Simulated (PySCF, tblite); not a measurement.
# C6H13GeNO: geometry, infrared bands and NMR shifts

Wanted: the infrared bands and NMR shifts of C6H13GeNO (`NC(=O)[C@@H]1CC[CH2][GeH2][CH2]1`), by calculation.

Programs: tblite 0.8.0 and PySCF 2.14.0, with density-fitted response routines of our own. Each step states its level of theory. These are calculated values for one molecule in the gas phase, unless marked as measured. Atoms are numbered from 0 throughout.

## (1) The molecule as given

22 atoms, charge 0, multiplicity 1; geometry from: force field or distance geometry start.

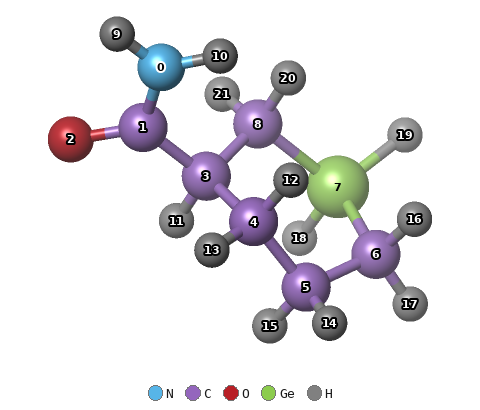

The starting geometry (nitrogen blue, carbon purple, oxygen red, germanium green, hydrogen grey), atoms numbered; sticks join atoms by distance.

## (2) Geometry optimisation with GFN2-xTB

Job settings and geometry (Å):

```
{"job": {"kind": "relax", "xc": "GFN2-xTB", "basis": "xTB"}, "charge": 0, "multiplicity": 1}
N      2.818100     1.071600    -0.351600
C      2.282200    -0.018500     0.391700
O      3.085800    -0.757600     1.060800
C      0.806700    -0.308000     0.418900
C      0.285500    -0.598000    -0.996400
C     -1.127400    -1.221800    -1.019700
C     -2.212800    -0.229700    -0.602400
Ge    -1.836200     0.450600     1.186300
C      0.062500     0.838400     1.109300
H      3.832000     1.263000    -0.352800
H      2.178000     1.698800    -0.902100
H      0.649700    -1.235700     1.042300
H      0.282700     0.336900    -1.600800
H      0.979400    -1.316100    -1.502900
H     -1.349400    -1.559600    -2.046900
H     -1.151900    -2.112800    -0.342500
H     -2.245500     0.622200    -1.307500
H     -3.203300    -0.743700    -0.597700
H     -2.101600    -0.665000     2.233600
H     -2.666300     1.721400     1.489500
H      0.191200     1.792600     0.544400
H      0.430200     0.990100     2.145600
```

The run is started by

```console
$ OMP_NUM_THREADS=1 python probes_run.py task.json out
```

This one command runs all jobs of the session in turn.

What it wrote:

```text
step      E/eV     max force
  0    -771.96801    4.400
  1    -772.23472    4.334
  2    -772.38197    0.918
  3    -772.42889    0.555
  4    -772.46306    0.458
  5    -772.47507    0.346
  6    -772.48958    0.253
  7    -772.49828    0.275
  8    -772.50590    0.192
  9    -772.50961    0.149
 10    -772.51188    0.132
 11    -772.51376    0.126
 12    -772.51594    0.111
 13    -772.51808    0.161
 14    -772.51992    0.135
 15    -772.52131    0.088
 16    -772.52238    0.067
 17    -772.52324    0.066
 18    -772.52399    0.071
 19    -772.52466    0.057
 20    -772.52529    0.054
 21    -772.52585    0.051
 22    -772.52628    0.040
 23    -772.52654    0.028
 24    -772.52670    0.024
 25    -772.52680    0.020
 26    -772.52690    0.021
 27    -772.52699    0.024
 28    -772.52707    0.022
 29    -772.52713    0.017
 30    -772.52717    0.013
 31    -772.52721    0.014
 32    -772.52726    0.017
 33    -772.52730    0.012
 34    -772.52733    0.011
 35    -772.52736    0.010
```

Hardware: 1 thread of Arm Neoverse V2, shared host.

Relaxation path: (not every step is listed)

```tsv
step	energy from step 0 (eV)	largest force (eV/Å)
0	0.0000	4.3999
1	-0.2667	4.3341
2	-0.4140	0.9185
3	-0.4609	0.5548
4	-0.4950	0.4585
5	-0.5071	0.3456
6	-0.5216	0.2531
7	-0.5303	0.2746
8	-0.5379	0.1921
10	-0.5439	0.1320
12	-0.5479	0.1106
14	-0.5519	0.1351
16	-0.5544	0.0673
18	-0.5560	0.0710
20	-0.5573	0.0542
22	-0.5583	0.0402
24	-0.5587	0.0239
26	-0.5589	0.0206
28	-0.5591	0.0217
30	-0.5592	0.0134
31	-0.5592	0.0142
32	-0.5592	0.0171
33	-0.5593	0.0121
34	-0.5593	0.0110
35	-0.5593	0.0099
```

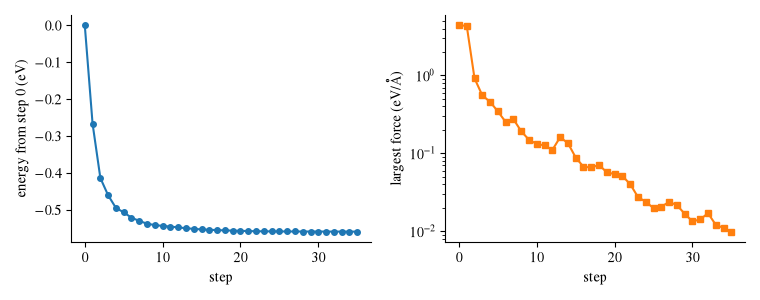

Energy and force, step by step.

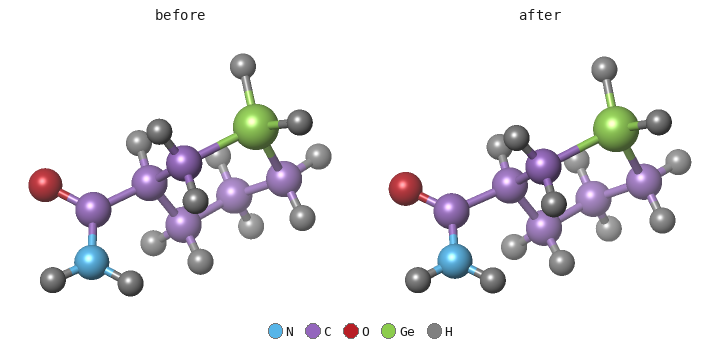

Before and after, at one scale.

Close pairs (by a distance rule), those that changed most:

```tsv
bond	before (Å)	after (Å)	change (Å)
C1–O2	1.281	1.210	-0.070
N0–C1	1.424	1.354	-0.070
Ge7–H18	1.553	1.503	-0.050
N0–H10	1.052	1.003	-0.049
Ge7–H19	1.548	1.507	-0.041
Ge7–C8	1.939	1.976	+0.036
C3–H11	1.129	1.096	-0.033
C4–H13	1.120	1.093	-0.026
```

The final coordinates are the input of the step that follows.

## (3) Infrared spectrum with GFN2-xTB

Job settings and geometry (Å):

```
{"job": {"kind": "ir", "xc": "GFN2-xTB", "basis": "xTB"}, "charge": 0, "multiplicity": 1}
N      2.715362     1.001762    -0.322460
C      2.310194    -0.057346     0.417718
O      3.093091    -0.742047     1.036674
C      0.804937    -0.301069     0.421494
C      0.287211    -0.563002    -0.998395
C     -1.099157    -1.207717    -1.023907
C     -2.209398    -0.242229    -0.615465
Ge    -1.838764     0.456198     1.195355
C      0.092183     0.865764     1.108009
H      3.696849     1.219385    -0.358418
H      2.076991     1.569580    -0.847968
H      0.651104    -1.208179     1.017208
H      0.252370     0.371795    -1.565260
H      0.990147    -1.232924    -1.500741
H     -1.295401    -1.579013    -2.034232
H     -1.100749    -2.072016    -0.354612
H     -2.246285     0.589811    -1.322341
H     -3.173882    -0.747540    -0.670012
H     -2.114890    -0.583250     2.245016
H     -2.666926     1.668168     1.536918
H      0.239141     1.786315     0.538857
H      0.525461     1.026940     2.095714
```

What it wrote:

```text
mode    cm-1     km/mol
  1      38.8     10.32
  2      88.9      2.56
  3     116.7      0.30
  4     149.2      7.91
  5     219.2      3.61
  6     225.9      9.50
  7     264.2    174.51
  8     283.0      7.48
  9     328.4     12.72
 10     401.1     29.34
 11     439.4     21.67
 12     487.9      6.89
 13     535.0     16.18
 14     543.1      8.35
 15     558.1     23.83
 16     595.0     31.69
 17     613.4     27.88
 18     647.3    178.38
 19     715.1     17.04
 20     766.7    105.56
 21     776.9     93.84
 22     832.5    187.13
 23     867.6      8.36
 24     890.6      7.10
 25     944.6      5.95
 26     977.7      7.14
 27     992.1     21.74
 28    1025.4     22.62
 29    1060.6      2.07
 30    1095.6      1.24
 31    1119.6      0.93
 32    1178.2     22.07
 33    1184.3      2.17
 34    1198.2     11.67
 35    1246.2      3.78
 36    1268.2     33.22
 37    1285.8      8.99
 38    1299.7    109.09
 39    1317.8      0.89
 40    1350.6      3.15
 41    1353.3      1.00
 42    1451.7    101.51
 43    1460.8     18.80
 44    1461.5     12.49
 45    1483.1      5.27
 46    1495.1      1.26
 47    1762.8    515.65
 48    1938.9    337.67
 49    2015.1    490.22
 50    2931.3      9.03
 51    2941.4     39.15
 52    2944.1      2.71
 53    2946.1      4.13
 54    2952.6    108.66
 55    2964.3     90.36
 56    2970.4     57.03
 57    2975.5     15.01
 58    2978.1     64.44
 59    3477.9      8.07
 60    3552.4      4.69
```

Which atoms move in the most intense modes:

```tsv
cm⁻¹	km/mol	atoms
264	174.5	H10 63 %, H9 19 %
647	178.4	H19 38 %, C8 19 %, C1 14 %
832	187.1	H18 48 %, H19 44 %
1300	109.1	C1 42 %, H11 18 %, H9 15 %
1763	515.6	C1 63 %, O2 33 %
1939	337.7	H19 73 %, H18 26 %
2015	490.2	H18 73 %, H19 26 %
2953	108.7	H12 23 %, H16 19 %, H20 19 %, H14 14 %
```

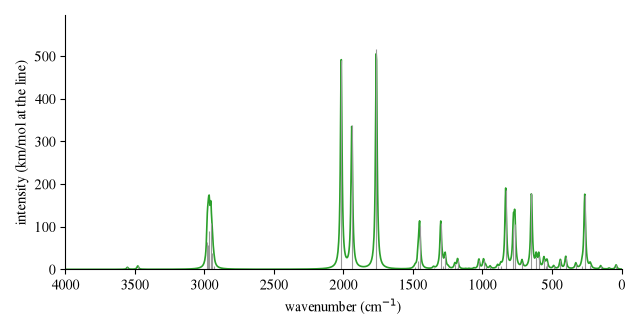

The infrared spectrum from these modes, unscaled. Lines are broadened to a width of 14 cm⁻¹ (Lorentzian).

## (4) Shielding tensors: PBE0/pcSseg-1

The job, as its differences from that of step 3:

```diff
@@ -1,2 +1,2 @@
-{"job": {"kind": "ir", "xc": "GFN2-xTB", "basis": "xTB"}, "charge": 0, "multiplicity": 1}
+{"job": {"kind": "nmr", "xc": "PBE0", "basis": "pcSseg-1"}, "charge": 0, "multiplicity": 1}
 N      2.715362     1.001762    -0.322460
```

With the program's defaults for keys left out, this is: GIAO PBE0/pcSseg-1 NMR shielding, non-relativistic, gas phase.

What it wrote:

```text
coarse grid: 80936 points
cycle   1  E = -2442.3165329611  dE =  5.888e-01  |g| = 1.210e+00  |ddm| = 4.261e+00
cycle   2  E = -2441.8401412722  dE =  4.764e-01  |g| = 1.936e+00  |ddm| = 2.759e+00
cycle   3  E = -2442.4820210967  dE = -6.419e-01  |g| = 4.496e-01  |ddm| = 2.270e+00
cycle   4  E = -2442.5171371468  dE = -3.512e-02  |g| = 9.764e-02  |ddm| = 3.858e-01
cycle   5  E = -2442.5186291802  dE = -1.492e-03  |g| = 2.092e-02  |ddm| = 8.406e-02
cycle   6  E = -2442.5187244542  dE = -9.527e-05  |g| = 7.534e-03  |ddm| = 2.367e-02
cycle   7  E = -2442.5187352968  dE = -1.084e-05  |g| = 1.464e-03  |ddm| = 7.421e-03
cycle   8  E = -2442.5187357371  dE = -4.404e-07  |g| = 4.203e-04  |ddm| = 2.017e-03
final grid: 172328 points
cycle   9  E = -2442.5187442735  dE = -7.726e-08  |g| = 6.571e-04  |ddm| = 2.790e-03
cycle  10  E = -2442.5187440982  dE =  1.753e-07  |g| = 1.168e-03  |ddm| = 1.261e-03
cycle  11  E = -2442.5187443555  dE = -2.573e-07  |g| = 1.456e-04  |ddm| = 9.143e-04
cycle  12  E = -2442.5187443596  dE = -4.013e-09  |g| = 1.676e-05  |ddm| = 1.363e-04
cycle  13  E = -2442.5187443596  dE = -5.366e-11  |g| = 7.321e-06  |ddm| = 2.125e-05
converged SCF energy = -2442.5187443596

GIAO shielding tensors (ppm)
atom      isotropic    diamagn.    paramagn.     s11        s22        s33       span
  0 N      160.389     323.841    -163.452     75.711    169.768    235.686    159.975
  1 C        9.127     246.653    -237.526    -81.767     12.998     96.149    177.916
  2 O      -86.464     396.827    -483.290   -358.857   -194.078    293.544    652.401
  3 C      135.798     249.741    -113.942    108.423    135.951    163.021     54.597
  4 C      148.661     248.389     -99.729    138.696    151.873    155.413     16.717
  5 C      156.314     246.537     -90.222    150.307    153.756    164.881     14.574
  6 C      173.188     249.339     -76.151    159.406    175.423    184.736     25.330
  7 Ge    1490.257    2753.831   -1263.574   1432.599   1480.743   1557.430    124.831
  8 C      167.793     249.778     -81.985    153.771    165.973    183.634     29.863
  9 H       27.354      29.127      -1.773     22.826     23.394     35.841     13.015
 10 H       27.105      34.511      -7.406     21.317     28.211     31.788     10.470
 11 H       29.557      33.983      -4.426     26.227     28.650     33.794      7.566
 12 H       30.957      33.213      -2.256     27.486     30.580     34.807      7.321
 13 H       29.688      31.862      -2.173     24.336     29.325     35.404     11.068
 14 H       29.431      29.571      -0.140     23.350     27.842     37.099     13.749
 15 H       30.183      31.298      -1.116     26.860     28.202     35.486      8.626
 16 H       30.839      30.413       0.426     26.830     28.273     37.414     10.583
 17 H       30.488      28.871       1.616     25.107     27.565     38.791     13.684
 18 H       27.843      29.276      -1.433     21.755     22.256     39.518     17.762
 19 H       27.733      28.571      -0.839     21.346     21.694     40.158     18.812
 20 H       31.019      32.265      -1.246     26.457     30.276     36.324      9.867
 21 H       30.211      30.798      -0.588     24.919     28.732     36.980     12.061
```

It took 64 s on 1 thread of Arm Neoverse V2, shared host; peak memory 1.1 GiB.

The references, computed at this level on geometries of the same kind, shield at (ppm): ¹H TMS 31.72, ¹³C TMS 186.9, ¹⁵N NH3 267.7, ¹⁷O H2O 336.1, ⁷³Ge GeMe4 1331. Their shielding less the atom's gives the shift. The references are single molecules in the gas phase, so shifts against H2O, NH3, PH3, H3PO4 or CFCl3 are not on the usual liquid scales and can be off by tens of ppm.

```tsv
atoms	environment	σ (ppm)	δ (ppm)
C1	amide carbonyl carbon	9.1	177.8
C3	sp3 CH α to a carbonyl	135.8	51.1
C4	sp3 CH2 in a ring	148.7	38.3
C5	sp3 CH2 in a ring	156.3	30.6
C8	sp3 CH2 bonded to Ge	167.8	19.1
C6	sp3 CH2 bonded to Ge	173.2	13.7
H10	hydrogen on an amide-type nitrogen	27.11	4.61
H9	hydrogen on an amide-type nitrogen	27.35	4.36
H19	hydrogen on a germanium bonded to 2 C, in a 6-membered ring	27.73	3.98
H18	hydrogen on a germanium bonded to 2 C, in a 6-membered ring	27.84	3.87
H14	hydrogen on an sp3 CH2 in a ring	29.43	2.29
H11	hydrogen on an sp3 CH α to a carbonyl	29.56	2.16
H13	hydrogen on an sp3 CH2 in a ring	29.69	2.03
H15	hydrogen on an sp3 CH2 in a ring	30.18	1.53
H21	hydrogen on an sp3 CH2 bonded to Ge	30.21	1.51
H17	hydrogen on an sp3 CH2 bonded to Ge	30.49	1.23
H16	hydrogen on an sp3 CH2 bonded to Ge	30.84	0.88
H12	hydrogen on an sp3 CH2 in a ring	30.96	0.76
H20	hydrogen on an sp3 CH2 bonded to Ge	31.02	0.70
N0	amide-type nitrogen	160.4	107.3
O2	amide-type carbonyl oxygen	-86.5	422.5
Ge7	germanium bonded to 2 C, 2 H, in a 6-membered ring	1490	-159
```

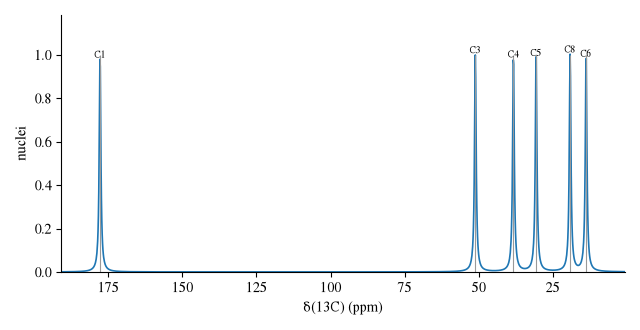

¹³C lines at the computed shifts, without couplings. Lines are broadened to a width of 0.66 ppm (Lorentzian).

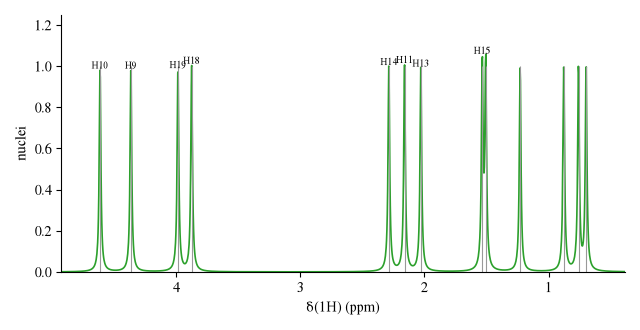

¹H lines at the computed shifts, without couplings. Lines are broadened to a width of 0.02 ppm (Lorentzian).

Charges from the same density, by scheme (e):

```tsv
atoms	Mulliken	IAO	Hirshfeld	ESP fit
N0	-0.39	-0.51	-0.17	-1.03
C1	0.44	0.45	0.17	0.81
O2	-0.42	-0.50	-0.30	-0.60
C3	-0.36	-0.15	-0.04	-0.10
C4	-0.16	-0.26	-0.07	-0.17
C5	-0.21	-0.25	-0.07	0.07
C6	-0.47	-0.50	-0.15	-0.28
Ge7	0.43	0.62	0.34	0.36
C8	-0.40	-0.50	-0.15	-0.30
```

IAO charges:

N0 -0.51; C1 0.45; O2 -0.50; C3 -0.15; C4 -0.26; C5 -0.25; C6 -0.50; Ge7 0.62; C8 -0.50; H9 0.28; H10 0.27; H11 0.15; H12 0.11; H13 0.14; H14 0.14; H15 0.13; H16 0.14; H17 0.15; H18 -0.10; H19 -0.09; H20 0.13; H21 0.15

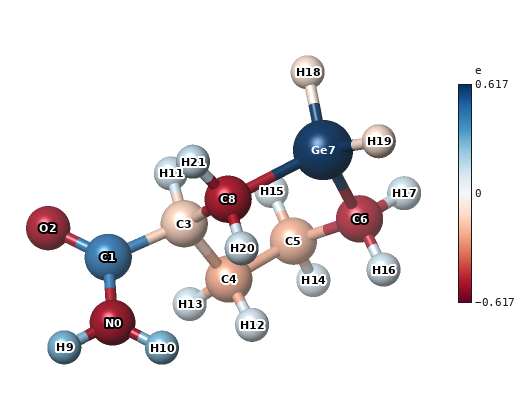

IAO charges, as colours on the atoms.

Mayer bond orders: N0–C1 1.17, C1–O2 1.97, C1–C3 0.97, C3–C4 0.98, C4–C5 1.05, C5–C6 1.02, C6–Ge7 0.95, Ge7–C8 0.92, C8–C3 0.98.

Ring of atoms C3, C4, C5, C6, Ge7, C8: NICS(0) -2.3, NICS(1) -2.0, NICS(1)zz 5.0 ppm (means of both faces).

## (5) Outcome

| quantity | value |
| --- | --- |
| strongest single infrared mode (GFN2-xTB) | 1763 cm⁻¹, 516 km/mol |
| zero-point energy (GFN2-xTB) | 111.5 kcal/mol |
| ¹³C shifts against TMS (PBE0/pcSseg-1) | 177.8, 51.1, 38.3, 30.6, 19.1, 13.7 ppm |
| ¹H shifts against TMS (PBE0/pcSseg-1) | 4.61, 4.36, 3.98, 3.87, 2.29, 2.16, 2.03, 1.53, 1.51, 1.23, 0.88, 0.76, 0.70 ppm |
| ¹⁵N shifts against NH3 (PBE0/pcSseg-1) | 107.3 ppm |
| ¹⁷O shifts against H2O (PBE0/pcSseg-1) | 422.5 ppm |
| ⁷³Ge shifts against GeMe4 (PBE0/pcSseg-1) | -159 ppm |

What this shows: Relaxing lowered the energy by 0.559 eV in 35 steps; the close pair that moved most is C1–O2, from 1.281 to 1.210 Å. No mode is imaginary among the 60: a minimum at this level. The strongest single mode, at 1763 cm⁻¹, moves mainly C1 and O2. Unscaled tight-binding wavenumbers are off by several per cent, some by more. Its intensities can rank the bands wrongly. C1 (amide carbonyl carbon) lies farthest downfield among carbon, at 177.8 ppm; it is a carbonyl in resonance with an O or N lone pair, the region of acids, esters and amides. At PBE0/pcSseg-1: Shielding is most anisotropic at O2 (span 652 ppm, paramagnetic term -483 ppm). Spin-orbit coupling is left out, which matters for shieldings and couplings at and beside the heavy atoms.
